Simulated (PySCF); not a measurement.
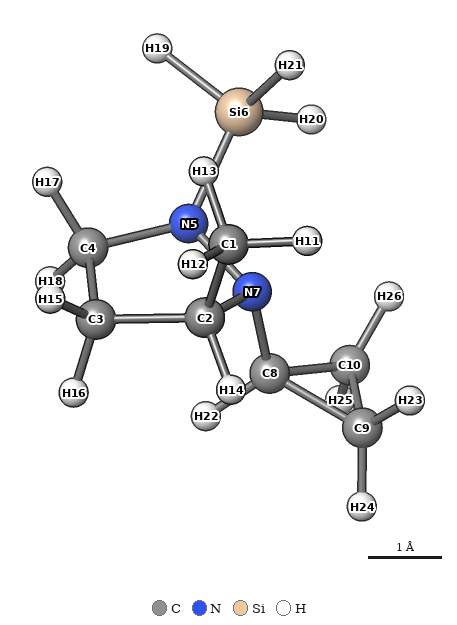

**Figure 1.** The input geometry (ball-and-stick view, seen at a tilt; atoms are numbered from 1 in the order of the input).

**NMR shielding calculation, with input and output: C$_{7}$H$_{16}$N$_{2}$Si**

System: C$_{7}$H$_{16}$N$_{2}$Si.
Method: GIAO PBE0/pcSseg-1 NMR shielding, non-relativistic, IEF-PCM dimethylsulfoxide (PySCF 2.14.0).

The geometry comes from this level: PBE0-D3(BJ)/def2-SVP. It belongs to a series of runs on one base structure; here: solvent dimethylsulfoxide. Figures and captions count atoms from 1; the log counts them from 0 in places.

**Log**
```
coarse grid: 21272 points
cycle   1  E = -674.5686662296  dE =  1.229e+00  |g| = 4.285e-01  |ddm| = 4.542e+00
cycle   2  E = -674.5685004833  dE =  1.657e-04  |g| = 4.448e-01  |ddm| = 7.712e-01
cycle   3  E = -674.6162230991  dE = -4.772e-02  |g| = 6.211e-02  |ddm| = 3.979e-01
cycle   4  E = -674.6167715790  dE = -5.485e-04  |g| = 3.199e-02  |ddm| = 7.336e-02
cycle   5  E = -674.6169717722  dE = -2.002e-04  |g| = 7.072e-03  |ddm| = 3.185e-02
cycle   6  E = -674.6169818537  dE = -1.008e-05  |g| = 1.159e-03  |ddm| = 7.176e-03
cycle   7  E = -674.6169821061  dE = -2.524e-07  |g| = 4.619e-04  |ddm| = 1.353e-03
final grid: 198320 points
cycle   8  E = -674.6761942537  dE = -6.465e-05  |g| = 9.676e-03  |ddm| = 4.412e-02
cycle   9  E = -674.6761831075  dE =  1.115e-05  |g| = 1.190e-02  |ddm| = 2.207e-02
cycle  10  E = -674.6762185798  dE = -3.547e-05  |g| = 1.212e-03  |ddm| = 1.278e-02
cycle  11  E = -674.6762188688  dE = -2.890e-07  |g| = 3.407e-04  |ddm| = 1.371e-03
cycle  12  E = -674.6762188934  dE = -2.465e-08  |g| = 5.943e-05  |ddm| = 3.772e-04
cycle  13  E = -674.6762188941  dE = -6.271e-10  |g| = 2.319e-05  |ddm| = 8.180e-05
```

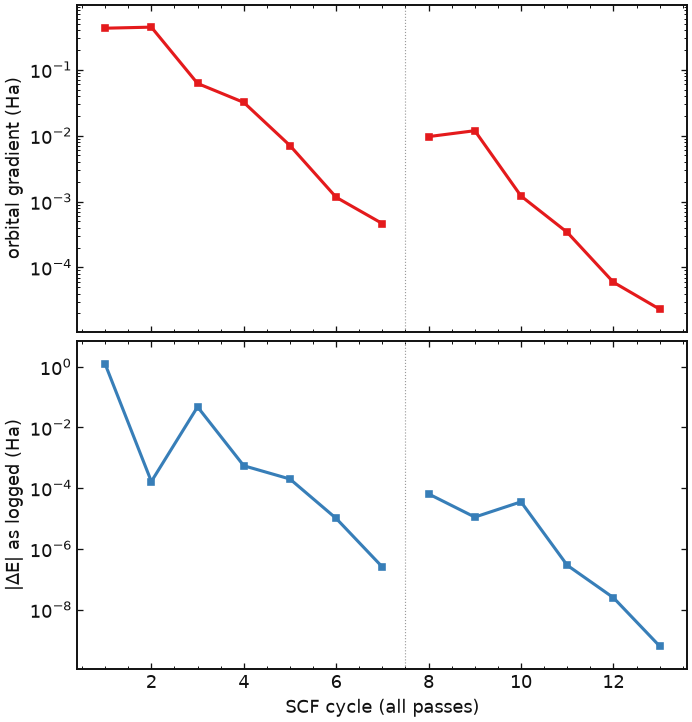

**Figure 2.** Convergence of the self-consistent field: orbital gradient and size of the energy change against the SCF cycle. The dotted line marks the change from a coarse to the final integration grid. The first 7 cycles use a coarse grid, the final grid takes over at cycle 8, and the field converges after 13 cycles in all.

```
converged SCF energy = -674.6762188941

GIAO shielding tensors (ppm)
atom      isotropic    diamagn.    paramagn.     s11        s22        s33       span
  0 C      161.911     247.439     -85.528    134.200    166.294    185.239     51.039
  1 C      121.586     246.578    -124.991     97.384    107.936    159.439     62.055
  2 C      151.652     252.961    -101.309    117.065    161.241    176.651     59.586
  3 C      137.178     243.865    -106.687     96.786    138.247    176.501     79.715
  4 N      187.617     328.309    -140.692    103.509    162.481    296.862    193.353
  5 Si     401.565     881.150    -479.586    346.078    380.429    478.188    132.110
  6 N      124.756     320.780    -196.024     89.263    123.061    161.945     72.681
  7 C      147.770     244.188     -96.418    101.133    133.409    208.768    107.635
  8 C      178.232     256.227     -77.995    149.050    175.004    210.641     61.591
  9 C      176.298     255.332     -79.033    145.132    173.711    210.051     64.920
 10 H       30.351      30.780      -0.429     25.604     28.327     37.121     11.517
 11 H       30.400      29.289       1.111     25.608     27.672     37.920     12.313
 12 H       30.218      31.710      -1.493     25.619     30.102     34.932      9.313
 13 H       28.055      33.640      -5.586     23.627     28.310     32.227      8.600
 14 H       29.646      31.300      -1.654     25.260     27.148     36.530     11.270
 15 H       29.026      32.000      -2.974     25.255     25.995     35.828     10.573
 16 H       28.139      30.171      -2.032     23.010     26.590     34.818     11.808
 17 H       27.835      29.843      -2.009     22.780     25.618     35.105     12.325
 18 H       26.578      29.443      -2.865     22.973     24.526     32.235      9.261
 19 H       26.404      30.248      -3.844     21.764     25.579     31.870     10.107
 20 H       26.629      30.341      -3.712     22.064     25.832     31.992      9.928
 21 H       29.172      32.009      -2.837     21.744     29.872     35.900     14.156
 22 H       30.825      32.500      -1.674     25.348     28.962     38.167     12.819
 23 H       30.737      30.568       0.169     25.180     25.793     41.239     16.058
 24 H       30.726      30.499       0.227     25.160     25.909     41.109     15.948
 25 H       30.476      32.753      -2.277     25.012     28.457     37.959     12.948
```

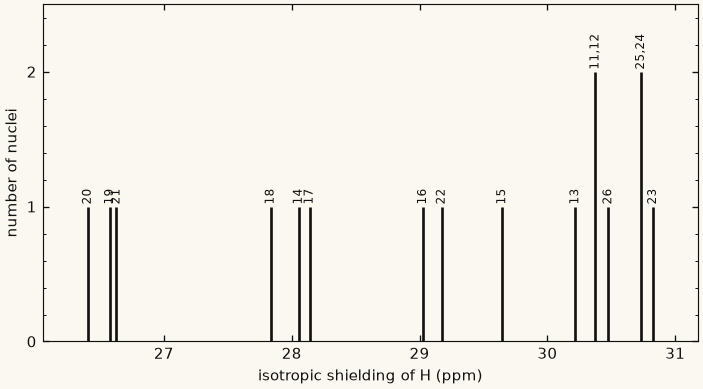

**Figure 3.** Isotropic shieldings of the hydrogen nuclei in this fixed geometry, labelled by atom number; shielding grows to the right, so chemical shift grows to the left. The least shielded is H20 (26.4 ppm), the most shielded H23 (30.8 ppm).

The run was set up as follows.

**The input**
```
{"job": {"kind": "nmr", "xc": "PBE0", "basis": "pcSseg-1", "solvent": "dimethylsulfoxide", "pop": false}, "charge": 0, "multiplicity": 1}
C      0.276721     2.012053     1.291435
C     -0.057889     1.370338    -0.044017
C      1.125945     1.401011    -1.033493
C      1.831124     0.050507    -0.797859
N      0.935515    -0.664118     0.107131
Si     1.320675    -1.629451     1.495062
N     -0.340713    -0.060954     0.115646
C     -1.203171    -0.589726    -0.903845
C     -2.677176    -0.478247    -0.665881
C     -1.996032    -1.812365    -0.574010
H     -0.559535     1.898177     1.995872
H      0.488935     3.084553     1.165400
H      1.164160     1.541601     1.742359
H     -0.952516     1.850948    -0.468128
H      1.788157     2.260709    -0.856640
H      0.764938     1.476233    -2.069602
H      2.826258     0.170405    -0.340383
H      1.979785    -0.487073    -1.751962
H      2.756770    -2.023205     1.349652
H      0.483914    -2.865910     1.560729
H      1.138615    -0.902536     2.794106
H     -0.855676    -0.493224    -1.944711
H     -2.981826    -0.007431     0.272207
H     -3.327841    -0.271674    -1.519180
H     -2.165393    -2.544336    -1.367315
H     -1.851303    -2.237057     0.421813
```

The first line tells a small driver script what to run in PySCF; the rest is the geometry in Å.

Launch command:
```bash
OMP_NUM_THREADS=1 python <driver script> task.json out
```

**Results in brief**

```tsv
quantity	value
outcome	converged
total energy	−674.676219 hartree
HOMO	−6.02 eV
LUMO	0.95 eV
dipole moment	2.64 D
isotropic shielding, C	121.6 to 178.2 ppm
isotropic shielding, N	124.8 to 187.6 ppm
isotropic shielding, Si	401.6 ppm
isotropic shielding, H	26.4 to 30.8 ppm
hardware	1 CPU thread, shared host
wall time	77 s
peak memory	1.4 GiB
```

Hardware used: one thread of Arm Neoverse V1. The machine was shared with other jobs.
